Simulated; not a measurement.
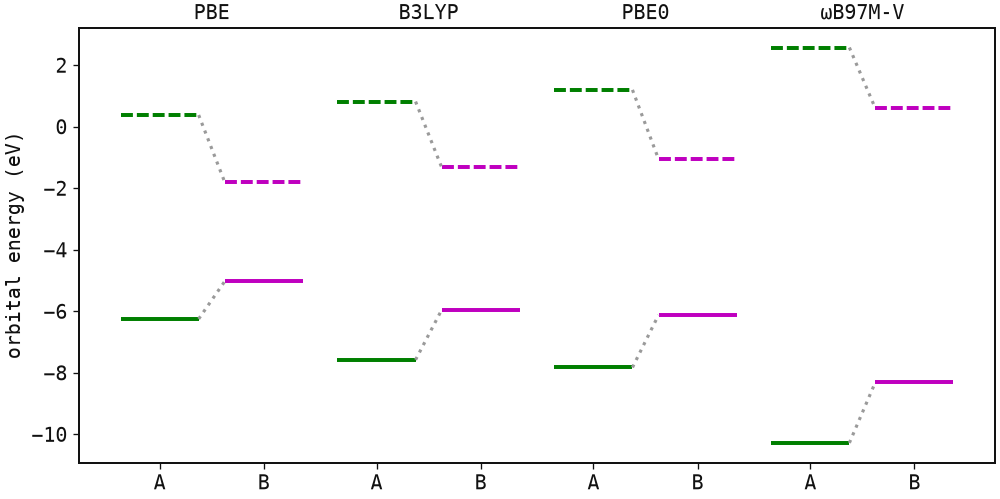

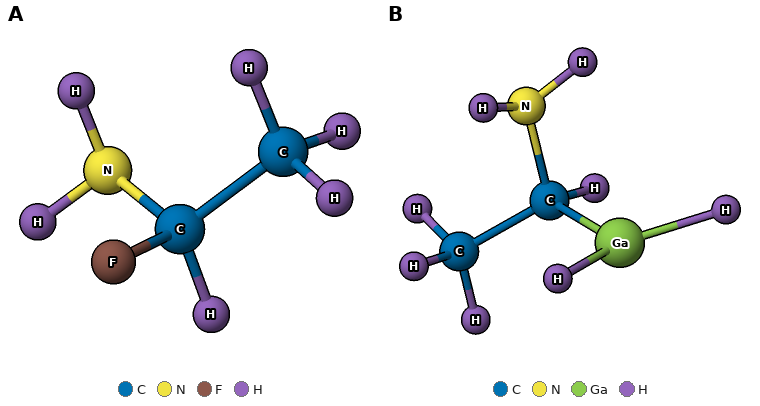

One change: A, C₂H₆FN (SMILES C[C@H](N)F), becomes B, C₂H₈GaN (SMILES C[C@@H](N)[GaH2]). F on C is replaced by GaH₂. HOMO (solid) and LUMO (dashed) computed in def2-TZVPP at PBE0-D4/def2-TZVP geometries, both minima by their frequencies, gas phase. Empty levels above zero depend strongly on the basis.

### What does the change do to HOMO and LUMO?

PBE: the HOMO rises by 1.22 eV, the LUMO falls by 2.18 eV, and the separation goes from 6.63 to 3.23 eV. B3LYP: the HOMO rises by 1.62 eV, the LUMO falls by 2.13 eV, and the separation goes from 8.39 to 4.65 eV. PBE0: the HOMO rises by 1.70 eV, the LUMO falls by 2.25 eV, and the separation goes from 9.02 to 5.07 eV. ωB97M-V: the HOMO rises by 1.97 eV, the LUMO falls by 1.98 eV, and the separation goes from 12.85 to 8.90 eV.

### Do the functionals agree on the effect?

They agree on the direction for both levels; the HOMO shift lies between 1.22 and 1.97 eV and the LUMO shift between −2.25 and −1.98 eV, while the separations themselves differ by up to 6.2 eV between functionals.
